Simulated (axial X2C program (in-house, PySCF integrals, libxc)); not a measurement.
## Diatomic calculation in the non-relativistic limit, with input and output: BrS

System: BrS, single determinant with M_S = 3/2 and |Λ| = 0 (not the lowest found).
Method: PBE0, spin-free X2C-1e, speed of light times 100, Br dyall-v3z, S dyall-v3z (cores contracted) (axial X2C program (in-house, PySCF integrals, libxc)).

**Results in brief**

- outcome: converged
- largest ⟨S²⟩ along the curve: 3.76
- hardware: 1 CPU thread, shared host
- wall time: 4.5 s

**Remarks**

Limits: 9 of the 10 points asked for were kept; at some distances an empty level lies below a filled one, since the occupations are held fixed; the speed of light is raised 100-fold, which removes relativity, so these aren't the values of the real molecule.

**Input**
```
{"zs": [35, 16], "q": 0, "bas": ["dyall-v3z", "dyall-v3z"], "levels": ["PBE0", "HF", "TPSSh", "PW91"], "cc": false, "r0": 2.17, "npts": 10, "nst": 2, "ntry": 6, "opt": {"cfac": 100}}
```

The line is the task of a batch: nuclear charges, charge, bases, the levels to run, a first guess of the distance and further settings. This report covers PBE0 without spin-orbit coupling. The log is that of the reference distance 2.129 Å.

Launched within a batch (the task file carries these settings):
```bash
python <driver script> task.json out
```

**Output**
```
spin-free X2C-1e  PBE0
basis functions 110  fitting functions 768  grid points 5077
iter        total energy     max residual
   1      -2971.536082366     1.73e+00
   2      -2971.852616174     6.54e-03
   3      -2971.852432547     7.10e-03
   4      -2971.853276003     2.53e-03
   5      -2971.853392023     8.47e-04
   6      -2971.853406239     9.10e-05
   7      -2971.853406538     5.49e-05
   8      -2971.853406593     6.42e-06
   9      -2971.853406595     4.97e-06
  10      -2971.853406596     1.94e-06
converged
one-electron -4409.65646637  Coulomb 1415.21907060  exact exchange -28.65616159  xc functional -87.95160035  nuclear repulsion 139.19175111
```

**The points of the curve**

| R (Å) | E (hartree) | dipole (D; origin at the first atom, positive when the second is positive) | highest filled (eV) | lowest empty (eV) |
| --- | --- | --- | --- | --- |
| 1.852 | −2971.757142 | −0.25 | −2.60 | −4.10 |
| 1.937 | −2971.798659 | −0.10 | −3.22 | −4.20 |
| 2.001 | −2971.821908 | 0.07 | −3.69 | −4.29 |
| 2.065 | −2971.839809 | 0.25 | −4.15 | −4.39 |
| 2.129 | −2971.853407 | 0.45 | −4.59 | −4.49 |
| 2.204 | −2971.864855 | 0.70 | −5.08 | −4.61 |
| 2.278 | −2971.872517 | 0.95 | −5.53 | −4.73 |
| 2.374 | −2971.878101 | 1.26 | −6.05 | −4.87 |
| 2.491 | −2971.880207 | 1.64 | −6.60 | −5.03 |

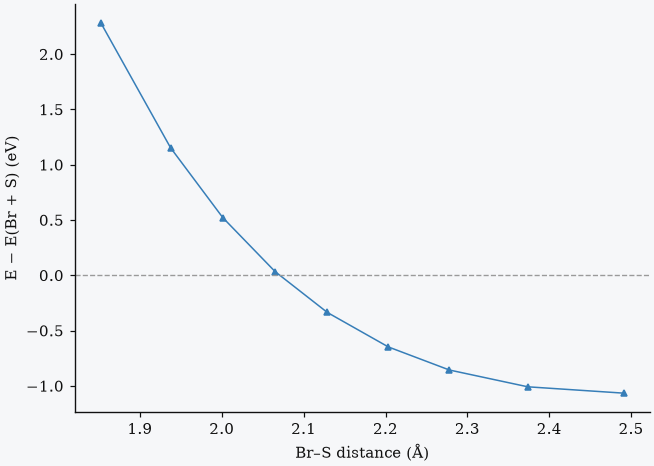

**Figure 1.** Energy at 9 bond lengths, for one set of occupations held fixed; the line joins the points. The lowest point is at 2.49 Å, the end of the range, so no minimum is bracketed. The lowest point lies 1.07 eV below Br + S.

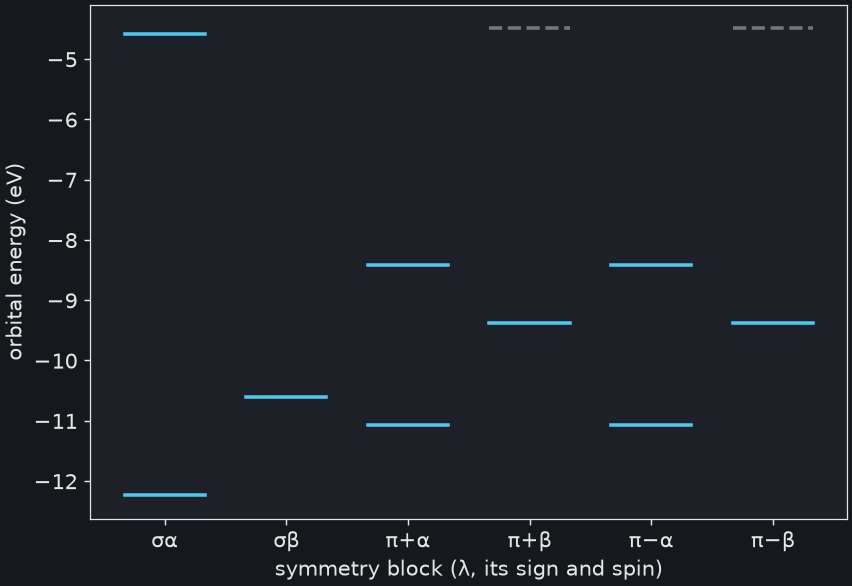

**Figure 2.** Orbital energies near the frontier at 2.13 Å, filled (solid) and empty (dashed); a label such as π−α means λ = −1 and α spin. The highest filled orbital (σα; 37 % S p, 34 % Br p) lies at −4.59 eV, the lowest empty one (π+β; 73 % S p, 24 % Br p) at −4.49 eV.
